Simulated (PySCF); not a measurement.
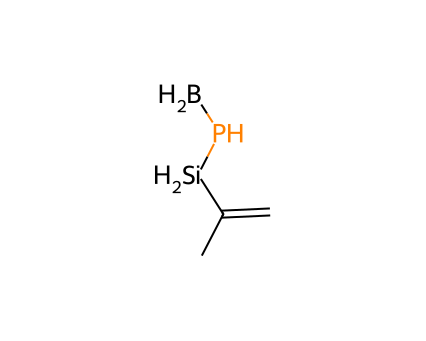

(Drawn from a calculation with PySCF.)

A structural formula.

### Give its SMILES.

BP[SiH2]C(=C)C

### What is the molecular formula?

C3H10BPSi.

### An optimisation with PBE0-D3(BJ)/def2-SVP gave a structure of which point group?

C1. Other conformers may differ.

Timing: the PBE0-D3(BJ)/def2-SVP geometry optimisation behind this (16 atoms in its input) took 82 s (wall time) on one thread (processor not recorded).
